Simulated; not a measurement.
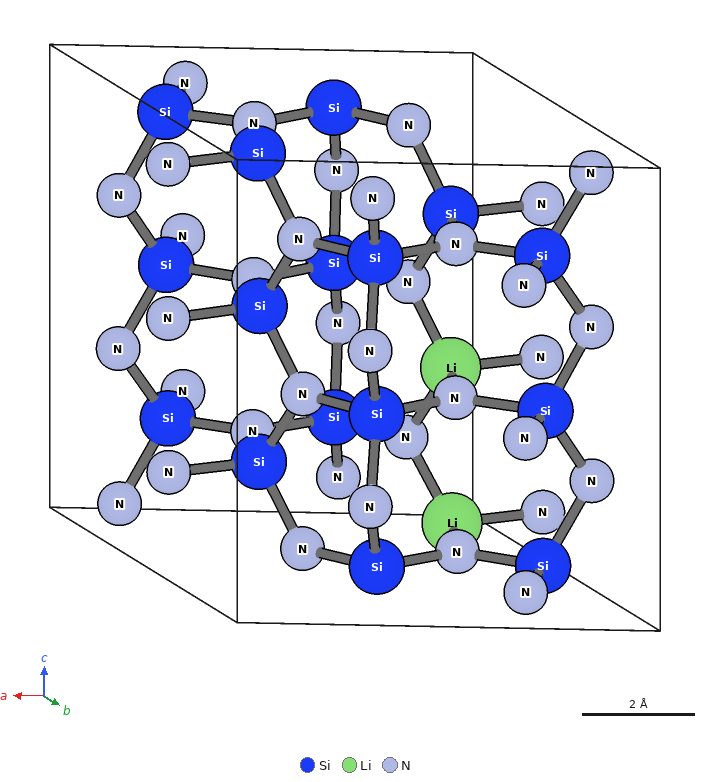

Fig. 1: The input geometry (ball-and-stick view of the cell of the calculation, seen at an oblique angle). An atom can appear more than once, as a periodic image.

# Geometry relaxation, with input and output: Li2Si16N24 (part 1 of 2)

The run: geometry relaxation of Li2Si16N24 (defect cell, 42 atoms in the cell). Method and program: DFT, PBEsol, PAW, plane waves.

Log:
```
Pseudopotentials: kind: paw
Functional definition: PBEsol
  exchange = pbesol_x
  correlation = pbesol_c
Crystal: 42 atoms, lattice volume = 439.599 Å³
Basis set: ecut = 420 eV, 8663 PW (Γ), exchange–correlation on 108×108×120 points (8 copies of the dense FFT grid, shifted against one another)
Bands: 137, of which v1, the nominal top of the filled ones, is band 95 counted from 1 (94 counted from 0)
Symmetry: 1 space group operations
k-points: 1
Non-local potential: Si, projectors of the file, l = 0: 2, l = 1: 2, l = 2: 2
Non-local potential: Li, projectors of the file, l = 0: 3, l = 1: 2, l = 2: 1
Non-local potential: N, projectors of the file, l = 0: 2, l = 1: 2, l = 2: 1
PAW form: soft (Blöchl's): semilocal exchange-correlation on the pseudo side does not see the compensation charge
PAW frozen core: Si, regenerated for the run's functional, and the local potential with it (the file was generated under x = pbe(κ = 0.804, μ = 0.2195149727645171), c = pbe(β = 0.06672455060314922))
PAW frozen core: N, regenerated for the run's functional, and the local potential with it (the file was generated under x = pbe(κ = 0.804, μ = 0.2195149727645171), c = pbe(β = 0.06672455060314922))
PAW one-centre angular grid: Si, 110 points (default); XC on 64 Gauss nodes
PAW one-centre angular grid: Li, 110 points (default); XC on 64 Gauss nodes
PAW one-centre angular grid: N, 110 points (default); XC on 64 Gauss nodes
Initial density: superposition of atomic densities (neutral atoms: chi_scale 0, normalization atom), corrected by the library's trained network
Initial wavefunctions: pseudopotential atomic-orbital guess
Functional: x = pbesol(κ = 0.804, μ = 0.12345679012345678), c = pbesol(β = 0.046)
SCF iter   1: F=—  HF=-19466.856505 eV  |F-HF|=—  |Δ(HF+E_count)|=         —  Δρ=1.81e-2  dr2=1.74e0  ethr=1.77e-3  ⟨swp⟩=6.0  Hψ=635  notcnv=0  defer=21
preconditioner: auto → Resta (q_TF=auto, 2.372 Å⁻¹)  ε∞=4.2  [insulator: Δε(μ)=0.210 eV  Ē_g=13.587 eV  σ=0.010 eV  W_gap=1.00  n_scr=96 (ndim 8)  ℏωp=24.2 eV  f_vac=0.036  D(μ)=0.01/eV (n_scr^D=0)  ε∞_Penn≈4.2]
SCF iter   2: F=—  HF=-19466.959858 eV  |F-HF|=—  |Δ(HF+E_count)|=   1.03e-1  Δρ=3.37e-2  dr2=9.12e0  ethr=9.16e-4  ⟨swp⟩=2.0  Hψ=239  notcnv=0  defer=34  recentre
preconditioner: auto → LDOS  [insulator: Δε(μ)=0.037 eV  Ē_g=13.642 eV  σ=0.010 eV  W_gap=0.73  n_scr=96 (ndim 8)  ℏωp=24.2 eV  f_vac=0.036  D(μ)=46.57/eV (n_scr^D=600)  ε∞_Penn≈4.1  β→1.0]
SCF iter   3: F=—  HF=-19466.648969 eV  |F-HF|=—  |Δ(HF+E_count)|=   3.11e-1  Δρ=1.08e-2  dr2=6.00e-1  ethr=9.16e-4  ⟨swp⟩=2.0  Hψ=184  notcnv=0  defer=34
SCF iter   4: F=—  HF=-19466.558599 eV  |F-HF|=—  |Δ(HF+E_count)|=   9.04e-2  Δρ=1.08e-2  dr2=9.80e-1  ethr=3.16e-4  ⟨swp⟩=2.0  Hψ=236  notcnv=0  defer=34
SCF iter   5: F=—  HF=-19466.526971 eV  |F-HF|=—  |Δ(HF+E_count)|=   3.16e-2  Δρ=3.24e-3  dr2=5.70e-2  ethr=3.16e-4  ⟨swp⟩=1.0  Hψ=103  notcnv=0  defer=34
SCF iter   6: F=—  HF=-19466.524384 eV  |F-HF|=—  |Δ(HF+E_count)|=   2.59e-3  Δρ=2.08e-3  dr2=2.30e-2  ethr=3.00e-5  ⟨swp⟩=2.0  Hψ=114  notcnv=0  defer=34
SCF iter   7: F=—  HF=-19466.523365 eV  |F-HF|=—  |Δ(HF+E_count)|=   1.02e-3  Δρ=7.09e-4  dr2=2.92e-3  ethr=1.21e-5  ⟨swp⟩=2.0  Hψ=105  notcnv=0  defer=34
SCF iter   8: F=—  HF=-19466.524491 eV  |F-HF|=—  |Δ(HF+E_count)|=   1.13e-3  Δρ=3.15e-4  dr2=4.70e-4  ethr=1.54e-6  ⟨swp⟩=1.0  Hψ=137  notcnv=0  defer=34
SCF iter   9: F=—  HF=-19466.524487 eV  |F-HF|=—  |Δ(HF+E_count)|=   3.52e-6  Δρ=9.91e-5  dr2=5.96e-5  ethr=2.48e-7  ⟨swp⟩=1.0  Hψ=103  notcnv=0  defer=34
SCF iter  10: F=-19466.524480 eV  HF=-19466.524488 eV  |F-HF|=8.31e-6  |Δ(HF+E_count)|=   5.43e-7  Δρ=4.23e-5  dr2=1.06e-5  ethr=1.18e-8  ⟨swp⟩=22.0  Hψ=1533  notcnv=0
SCF 1 converged in 10 iterations: F = -19466.524480 eV  dr2 = 1.06e-5
  greatest PAW one-centre occupation: 1.001 electrons in one spin orbital (limit 2), on the Li atom at site 16 (counted from 0), in its partial waves of l = 0
relax step   1: F+E_penalty+E_count = -19466.52447959 eV  Δ(F+E_penalty+E_count) = +0.000e0 eV  max|allowed force component| = 3.222e0 eV/Å  Δτ_max = 0.0000 Å  (10 SCF iters, dr2 threshold 2.25e-5 eV, accepted)
Initial density: handed on by an earlier stage of this run
Initial wavefunctions: those handed on with the density
iter 1 solved again at ethr=6.07e-4 eV; its pass at ethr=3.10e-3 eV (dr2=1.15e0 eV) is discarded
SCF iter   1: F=—  HF=-19467.891044 eV  |F-HF|=—  |Δ(HF+E_count)|=         —  Δρ=1.37e-2  dr2=1.15e0  ethr=6.07e-4  ⟨swp⟩=1.0  Hψ=406  notcnv=0  defer=33
preconditioner: auto → Resta (q_TF=auto, 2.372 Å⁻¹)  ε∞=4.1  [insulator: Δε(μ)=0.134 eV  Ē_g=13.733 eV  σ=0.010 eV  W_gap=1.00  n_scr=96 (ndim 8)  ℏωp=24.2 eV  f_vac=0.036  D(μ)=0.49/eV (n_scr^D=0)  ε∞_Penn≈4.1]
SCF iter   2: F=—  HF=-19468.491119 eV  |F-HF|=—  |Δ(HF+E_count)|=   6.00e-1  Δρ=3.90e-2  dr2=1.30e1  ethr=6.05e-4  ⟨swp⟩=3.0  Hψ=188  notcnv=0  defer=33  recentre
SCF iter   3: F=—  HF=-19467.831060 eV  |F-HF|=—  |Δ(HF+E_count)|=   6.60e-1  Δρ=9.74e-3  dr2=5.96e-1  ethr=6.05e-4  ⟨swp⟩=3.0  Hψ=184  notcnv=0  defer=33
SCF iter   4: F=—  HF=-19467.789857 eV  |F-HF|=—  |Δ(HF+E_count)|=   4.12e-2  Δρ=5.51e-3  dr2=1.16e-1  ethr=3.14e-4  ⟨swp⟩=1.0  Hψ=158  notcnv=0  defer=33
SCF iter   5: F=—  HF=-19467.770531 eV  |F-HF|=—  |Δ(HF+E_count)|=   1.93e-2  Δρ=3.48e-3  dr2=7.94e-2  ethr=6.09e-5  ⟨swp⟩=3.0  Hψ=188  notcnv=0  defer=33
SCF iter   6: F=—  HF=-19467.766360 eV  |F-HF|=—  |Δ(HF+E_count)|=   4.17e-3  Δρ=1.70e-3  dr2=1.37e-2  ethr=4.18e-5  ⟨swp⟩=2.0  Hψ=105  notcnv=0  defer=33
SCF iter   7: F=—  HF=-19467.766335 eV  |F-HF|=—  |Δ(HF+E_count)|=   2.54e-5  Δρ=1.80e-3  dr2=2.62e-2  ethr=7.20e-6  ⟨swp⟩=2.0  Hψ=183  notcnv=0  defer=33
relax step   2: F+E_penalty+E_count = -19467.76519431 eV  Δ(F+E_penalty+E_count) = -1.241e0 eV  max|allowed force component| = 2.015e0 eV/Å  Δτ_max = 0.0900 Å  (12 SCF iters, dr2 threshold 1.00e-4 eV, accepted)
preconditioner: auto → Resta (q_TF=auto, 2.372 Å⁻¹)  ε∞=4.1  [insulator: Δε(μ)=0.226 eV  Ē_g=13.805 eV  σ=0.010 eV  W_gap=1.00  n_scr=96 (ndim 8)  ℏωp=24.2 eV  f_vac=0.035  D(μ)=0.01/eV (n_scr^D=0)  ε∞_Penn≈4.1]
preconditioner: auto → LDOS  [insulator: Δε(μ)=0.087 eV  Ē_g=13.807 eV  σ=0.010 eV  W_gap=0.97  n_scr=96 (ndim 8)  ℏωp=24.2 eV  f_vac=0.035  D(μ)=4.98/eV (n_scr^D=20)  ε∞_Penn≈4.1  β→1.0]
relax step   3: F+E_penalty+E_count = -19468.63120619 eV  Δ(F+E_penalty+E_count) = -8.660e-1 eV  max|allowed force component| = 4.546e-1 eV/Å  Δτ_max = 0.1779 Å  (8 SCF iters, dr2 threshold 1.00e-4 eV, accepted)
preconditioner: auto → Resta (q_TF=auto, 2.372 Å⁻¹)  ε∞=4.1  [insulator: Δε(μ)=0.163 eV  Ē_g=13.791 eV  σ=0.010 eV  W_gap=1.00  n_scr=96 (ndim 8)  ℏωp=24.2 eV  f_vac=0.035  D(μ)=0.12/eV (n_scr^D=0)  ε∞_Penn≈4.1]
relax step   4: F+E_penalty+E_count = -19468.72865372 eV  Δ(F+E_penalty+E_count) = -9.745e-2 eV  max|allowed force component| = 6.059e-1 eV/Å  Δτ_max = 0.0734 Å  (11 SCF iters, dr2 threshold 1.29e-5 eV, accepted)
preconditioner: auto → Resta (q_TF=auto, 2.372 Å⁻¹)  ε∞=4.1  [insulator: Δε(μ)=0.202 eV  Ē_g=13.787 eV  σ=0.010 eV  W_gap=1.00  n_scr=96 (ndim 8)  ℏωp=24.2 eV  f_vac=0.035  D(μ)=0.02/eV (n_scr^D=0)  ε∞_Penn≈4.1]
relax step   5: F+E_penalty+E_count = -19469.16013045 eV  Δ(F+E_penalty+E_count) = -4.315e-1 eV  max|allowed force component| = 1.852e0 eV/Å  Δτ_max = 0.1956 Å  (13 SCF iters, dr2 threshold 2.29e-5 eV, accepted)
preconditioner: auto → Resta (q_TF=auto, 2.372 Å⁻¹)  ε∞=4.1  [insulator: Δε(μ)=0.245 eV  Ē_g=13.795 eV  σ=0.010 eV  W_gap=1.00  n_scr=96 (ndim 8)  ℏωp=24.2 eV  f_vac=0.034  D(μ)=0.00/eV (n_scr^D=0)  ε∞_Penn≈4.1]
relax step   6: F+E_penalty+E_count = -19469.99227266 eV  Δ(F+E_penalty+E_count) = -8.321e-1 eV  max|allowed force component| = 2.081e0 eV/Å  Δτ_max = 0.1949 Å  (11 SCF iters, dr2 threshold 1.00e-4 eV, accepted)
preconditioner: auto → Resta (q_TF=auto, 2.372 Å⁻¹)  ε∞=4.1  [insulator: Δε(μ)=0.255 eV  Ē_g=13.789 eV  σ=0.010 eV  W_gap=1.00  n_scr=96 (ndim 8)  ℏωp=24.2 eV  f_vac=0.035  D(μ)=0.00/eV (n_scr^D=0)  ε∞_Penn≈4.1]
relax step   7: F+E_penalty+E_count = -19470.24562929 eV  Δ(F+E_penalty+E_count) = -2.534e-1 eV  max|allowed force component| = 1.629e0 eV/Å  Δτ_max = 0.0612 Å  (10 SCF iters, dr2 threshold 1.00e-4 eV, accepted)
preconditioner: auto → Resta (q_TF=auto, 2.372 Å⁻¹)  ε∞=4.0  [insulator: Δε(μ)=0.242 eV  Ē_g=13.880 eV  σ=0.010 eV  W_gap=1.00  n_scr=96 (ndim 8)  ℏωp=24.2 eV  f_vac=0.034  D(μ)=0.00/eV (n_scr^D=0)  ε∞_Penn≈4.0]
relax step   8: F+E_penalty+E_count = -19469.64413189 eV  Δ(F+E_penalty+E_count) = +6.015e-1 eV  max|allowed force component| = 9.624e0 eV/Å  Δτ_max = 0.1928 Å  (13 SCF iters, dr2 threshold 1.00e-4 eV, rejected (line search))
preconditioner: auto → Resta (q_TF=auto, 2.372 Å⁻¹)  ε∞=4.1  [insulator: Δε(μ)=0.240 eV  Ē_g=13.775 eV  σ=0.010 eV  W_gap=1.00  n_scr=96 (ndim 8)  ℏωp=24.2 eV  f_vac=0.034  D(μ)=0.00/eV (n_scr^D=0)  ε∞_Penn≈4.1]
relax step   9: F+E_penalty+E_count = -19470.38437338 eV  Δ(F+E_penalty+E_count) = -1.387e-1 eV  max|allowed force component| = 1.259e0 eV/Å  Δτ_max = 0.0964 Å  (15 SCF iters, accepted)
preconditioner: auto → Resta (q_TF=auto, 2.372 Å⁻¹)  ε∞=4.1  [insulator: Δε(μ)=0.221 eV  Ē_g=13.802 eV  σ=0.010 eV  W_gap=1.00  n_scr=96 (ndim 8)  ℏωp=24.2 eV  f_vac=0.035  D(μ)=0.01/eV (n_scr^D=0)  ε∞_Penn≈4.1]
relax step  10: F+E_penalty+E_count = -19470.46879493 eV  Δ(F+E_penalty+E_count) = -8.442e-2 eV  max|allowed force component| = 3.611e-1 eV/Å  Δτ_max = 0.0376 Å  (10 SCF iters, dr2 threshold 1.00e-4 eV, accepted)
preconditioner: auto → Resta (q_TF=auto, 2.372 Å⁻¹)  ε∞=4.1  [insulator: Δε(μ)=0.196 eV  Ē_g=13.806 eV  σ=0.010 eV  W_gap=1.00  n_scr=96 (ndim 8)  ℏωp=24.2 eV  f_vac=0.035  D(μ)=0.02/eV (n_scr^D=0)  ε∞_Penn≈4.1]
relax step  11: F+E_penalty+E_count = -19470.47538722 eV  Δ(F+E_penalty+E_count) = -6.592e-3 eV  max|allowed force component| = 2.602e-1 eV/Å  Δτ_max = 0.0574 Å  (10 SCF iters, dr2 threshold 1.07e-5 eV, accepted)
preconditioner: auto → Resta (q_TF=auto, 2.372 Å⁻¹)  ε∞=4.1  [insulator: Δε(μ)=0.181 eV  Ē_g=13.792 eV  σ=0.010 eV  W_gap=1.00  n_scr=96 (ndim 8)  ℏωp=24.2 eV  f_vac=0.035  D(μ)=0.05/eV (n_scr^D=0)  ε∞_Penn≈4.1]
relax step  12: F+E_penalty+E_count = -19470.48828326 eV  Δ(F+E_penalty+E_count) = -1.290e-2 eV  max|allowed force component| = 2.607e-1 eV/Å  Δτ_max = 0.0384 Å  (10 SCF iters, dr2 threshold 5.56e-6 eV, accepted)
eigensolver tolerance schedule calibrated: the retry pair's looser diagonalisation under-reported the residual by θ = 0.07 (0.10/decade); ethr = c·dr2/N_el runs at the constant in force after the calibration composes with the one it found (an armed cap, an earlier calibration), c = 9.2e-2
preconditioner: auto → Resta (q_TF=auto, 2.372 Å⁻¹)  ε∞=4.1  [insulator: Δε(μ)=0.223 eV  Ē_g=13.801 eV  σ=0.010 eV  W_gap=1.00  n_scr=96 (ndim 8)  ℏωp=24.2 eV  f_vac=0.035  D(μ)=0.01/eV (n_scr^D=0)  ε∞_Penn≈4.1]
relax step  13: F+E_penalty+E_count = -19470.50387256 eV  Δ(F+E_penalty+E_count) = -1.559e-2 eV  max|allowed force component| = 3.043e-1 eV/Å  Δτ_max = 0.0968 Å  (10 SCF iters, dr2 threshold 3.53e-5 eV, accepted)
eigensolver tolerance schedule calibrated: the retry pair's looser diagonalisation under-reported the residual by θ = 0.10 (0.16/decade); ethr = c·dr2/N_el runs at the constant in force after the calibration composes with the one it found (an armed cap, an earlier calibration), c = 3.7e-2
preconditioner: auto → Resta (q_TF=auto, 2.372 Å⁻¹)  ε∞=4.1  [insulator: Δε(μ)=0.247 eV  Ē_g=13.814 eV  σ=0.010 eV  W_gap=1.00  n_scr=96 (ndim 8)  ℏωp=24.2 eV  f_vac=0.034  D(μ)=0.00/eV (n_scr^D=0)  ε∞_Penn≈4.1]
relax step  14: F+E_penalty+E_count = -19470.57552923 eV  Δ(F+E_penalty+E_count) = -7.166e-2 eV  max|allowed force component| = 9.268e-1 eV/Å  Δτ_max = 0.1815 Å  (10 SCF iters, dr2 threshold 9.26e-5 eV, accepted)
preconditioner: auto → Resta (q_TF=auto, 2.372 Å⁻¹)  ε∞=4.1  [insulator: Δε(μ)=0.256 eV  Ē_g=13.812 eV  σ=0.010 eV  W_gap=1.00  n_scr=96 (ndim 8)  ℏωp=24.2 eV  f_vac=0.034  D(μ)=0.00/eV (n_scr^D=0)  ε∞_Penn≈4.1]
relax step  15: F+E_penalty+E_count = -19470.75817936 eV  Δ(F+E_penalty+E_count) = -1.827e-1 eV  max|allowed force component| = 9.358e-1 eV/Å  Δτ_max = 0.1450 Å  (9 SCF iters, dr2 threshold 1.00e-4 eV, accepted)
preconditioner: auto → Resta (q_TF=auto, 2.372 Å⁻¹)  ε∞=4.1  [insulator: Δε(μ)=0.238 eV  Ē_g=13.826 eV  σ=0.010 eV  W_gap=1.00  n_scr=96 (ndim 8)  ℏωp=24.2 eV  f_vac=0.033  D(μ)=0.00/eV (n_scr^D=0)  ε∞_Penn≈4.1]
relax step  16: F+E_penalty+E_count = -19470.58738628 eV  Δ(F+E_penalty+E_count) = +1.708e-1 eV  max|allowed force component| = 2.225e0 eV/Å  Δτ_max = 0.1478 Å  (9 SCF iters, dr2 threshold 1.00e-4 eV, rejected (line search))
preconditioner: auto → Resta (q_TF=auto, 2.372 Å⁻¹)  ε∞=4.1  [insulator: Δε(μ)=0.250 eV  Ē_g=13.801 eV  σ=0.010 eV  W_gap=1.00  n_scr=96 (ndim 8)  ℏωp=24.2 eV  f_vac=0.034  D(μ)=0.00/eV (n_scr^D=0)  ε∞_Penn≈4.1]
relax step  17: F+E_penalty+E_count = -19470.82816111 eV  Δ(F+E_penalty+E_count) = -6.998e-2 eV  max|allowed force component| = 2.622e-1 eV/Å  Δτ_max = 0.0719 Å  (14 SCF iters, accepted)
preconditioner: auto → Resta (q_TF=auto, 2.372 Å⁻¹)  ε∞=4.1  [insulator: Δε(μ)=0.241 eV  Ē_g=13.803 eV  σ=0.010 eV  W_gap=1.00  n_scr=96 (ndim 8)  ℏωp=24.2 eV  f_vac=0.034  D(μ)=0.00/eV (n_scr^D=0)  ε∞_Penn≈4.1]
relax step  18: F+E_penalty+E_count = -19470.80107070 eV  Δ(F+E_penalty+E_count) = +2.709e-2 eV  max|allowed force component| = 4.066e-1 eV/Å  Δτ_max = 0.1000 Å  (9 SCF iters, dr2 threshold 5.40e-6 eV, rejected (line search))
preconditioner: auto → Resta (q_TF=auto, 2.372 Å⁻¹)  ε∞=4.1  [insulator: Δε(μ)=0.244 eV  Ē_g=13.798 eV  σ=0.010 eV  W_gap=1.00  n_scr=96 (ndim 8)  ℏωp=24.2 eV  f_vac=0.034  D(μ)=0.00/eV (n_scr^D=0)  ε∞_Penn≈4.1]
relax step  19: F+E_penalty+E_count = -19470.83883922 eV  Δ(F+E_penalty+E_count) = -1.068e-2 eV  max|allowed force component| = 1.115e-1 eV/Å  Δτ_max = 0.0306 Å  (13 SCF iters, accepted)
preconditioner: auto → Resta (q_TF=auto, 2.372 Å⁻¹)  ε∞=4.1  [insulator: Δε(μ)=0.233 eV  Ē_g=13.791 eV  σ=0.010 eV  W_gap=1.00  n_scr=96 (ndim 8)  ℏωp=24.2 eV  f_vac=0.034  D(μ)=0.00/eV (n_scr^D=0)  ε∞_Penn≈4.1]
relax step  20: F+E_penalty+E_count = -19470.83396873 eV  Δ(F+E_penalty+E_count) = +4.870e-3 eV  max|allowed force component| = 1.620e-1 eV/Å  Δτ_max = 0.0432 Å  (9 SCF iters, dr2 threshold 9.77e-7 eV, rejected (line search))
preconditioner: auto → Resta (q_TF=auto, 2.372 Å⁻¹)  ε∞=4.1  [insulator: Δε(μ)=0.241 eV  Ē_g=13.797 eV  σ=0.010 eV  W_gap=1.00  n_scr=96 (ndim 8)  ℏωp=24.2 eV  f_vac=0.034  D(μ)=0.00/eV (n_scr^D=0)  ε∞_Penn≈4.1]
relax step  21: F+E_penalty+E_count = -19470.84099379 eV  Δ(F+E_penalty+E_count) = -2.155e-3 eV  max|allowed force component| = 6.872e-2 eV/Å  Δτ_max = 0.0066 Å  (12 SCF iters, accepted)
preconditioner: auto → Resta (q_TF=auto, 2.372 Å⁻¹)  ε∞=4.1  [insulator: Δε(μ)=0.225 eV  Ē_g=13.791 eV  σ=0.010 eV  W_gap=1.00  n_scr=96 (ndim 8)  ℏωp=24.2 eV  f_vac=0.034  D(μ)=0.01/eV (n_scr^D=0)  ε∞_Penn≈4.1]
SCF iter   7: F=—  HF=-19470.836018 eV  |F-HF|=—  |Δ(HF+E_count)|=   3.99e-4  Δρ=7.61e-5  dr2=3.12e-5  ethr=1.33e-7  ⟨swp⟩=1.0  Hψ=101  notcnv=0  defer=36
SCF iter   8: F=—  HF=-19470.836049 eV  |F-HF|=—  |Δ(HF+E_count)|=   3.08e-5  Δρ=2.61e-5  dr2=2.72e-6  ethr=1.64e-8  ⟨swp⟩=3.0  Hψ=175  notcnv=0  defer=36
SCF iter   9: F=—  HF=-19470.836049 eV  |F-HF|=—  |Δ(HF+E_count)|=   8.39e-7  Δρ=1.30e-5  dr2=7.03e-7  ethr=1.43e-9  ⟨swp⟩=2.0  Hψ=181  notcnv=0  defer=36
SCF iter  10: F=—  HF=-19470.836050 eV  |F-HF|=—  |Δ(HF+E_count)|=   4.46e-7  Δρ=7.04e-6  dr2=2.61e-7  ethr=3.70e-10  ⟨swp⟩=2.0  Hψ=172  notcnv=0  defer=36
SCF iter  11: F=-19470.836050 eV  HF=-19470.836050 eV  |F-HF|=2.50e-8  |Δ(HF+E_count)|=   7.14e-8  Δρ=2.15e-6  dr2=2.67e-8  ethr=5.26e-11  ⟨swp⟩=21.0  Hψ=1458  notcnv=0
SCF 22 converged in 11 iterations: F = -19470.836050 eV  dr2 = 2.67e-8
  greatest PAW one-centre occupation: 1.000 electrons in one spin orbital (limit 2), on the Li atom at site 16 (counted from 0), in its partial waves of l = 0
relax step  22: F+E_penalty+E_count = -19470.83604997 eV  Δ(F+E_penalty+E_count) = +4.944e-3 eV  max|allowed force component| = 8.698e-2 eV/Å  Δτ_max = 0.0238 Å  (11 SCF iters, rejected (line search))
```

Cost: the PBEsol relaxation behind this (42 atoms in its input) took 25 s of wall time on one NVIDIA H100 GPU, with 4 threads of AMD EPYC 7R13. Launch command: `dft run in.yaml --threads 4 --pin off --max-ram 58900MiB --runs-dir r --events-out ev --progress --plain --backend cuda --devices 0, --max-vram 37GiB`. The host was shared, so the time is rough. The program was a development build.
